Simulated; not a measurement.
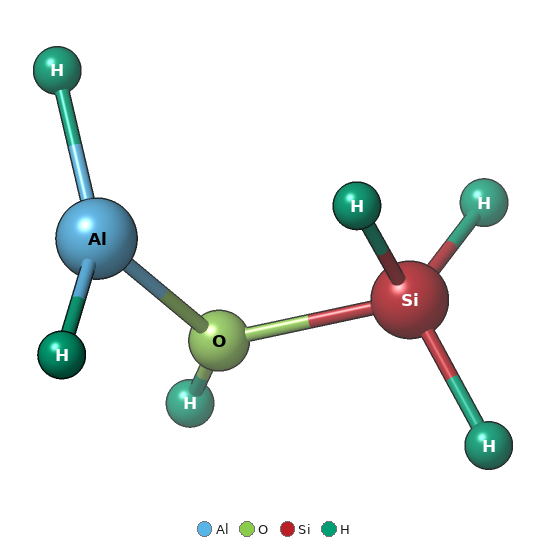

Depth is shown by fading: the farther an atom, the more it takes the colour of the background. State: charge +1, singlet. Computed geometry: PBE0-D4/def2-TZVP optimisation. No frequency run is at hand to confirm it as a minimum.

Question: Which symmetry elements does this geometry have?

Answer: It has 1 mirror plane, so the point group is Cs. The group has 2 operations. The geometry is achiral, and symmetry allows a dipole moment.

The PBE0-D4/def2-TZVP run behind this (9 atoms in its input) needed 25 s of wall time on 2 threads of Arm Neoverse V1. The host was shared, so the time is rough. The program was a development build.
